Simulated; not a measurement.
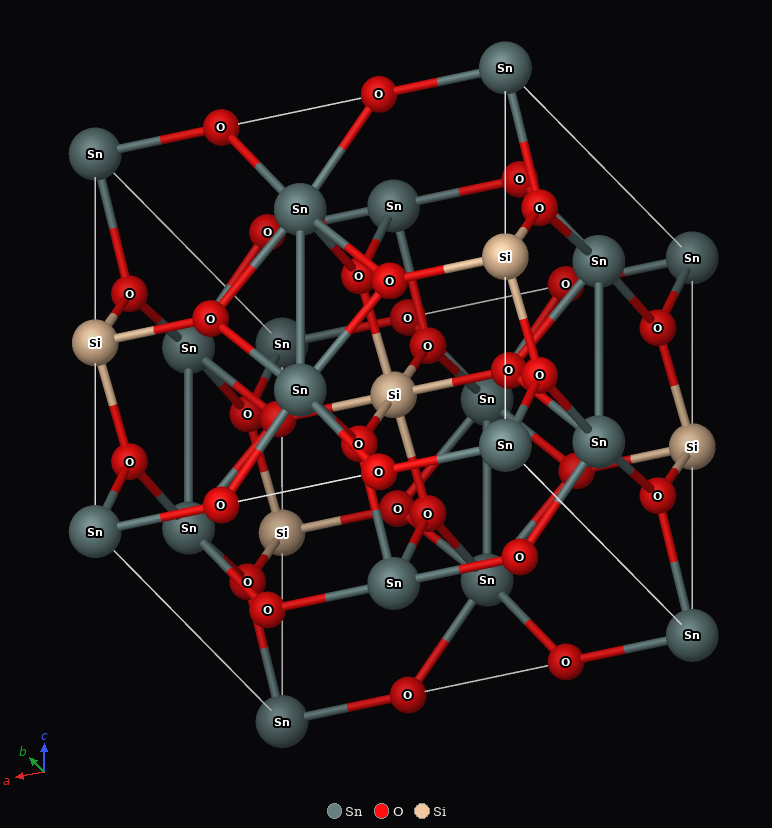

Ball-and-stick drawing of the structure, looking from a general direction. Thin lines show the conventional unit cell, with boundary atoms drawn in all their periodic places.

SiSn$_{3}$O$_{8}$, space group Cmmm (No. 65), a = 6.51 Å, b = 6.53 Å, c = 6.15 Å, α = 90.00°, β = 90.00°, γ = 90.00°.

Theory: difference of finished runs, DFT, PBE, plane waves, PAW. Numerical settings: plane waves to 420 eV.

**Does it come out as a metal, or with a gap?**

A semiconductor at this level, with a gap of 1.43 eV.

The initial geometry was a structure type filled with these elements by a generator (whether the compound takes this form wasn't checked). Earlier steps of the study may have refined or changed the cell and positions. It was run through an electronic-structure code as a DFT input.
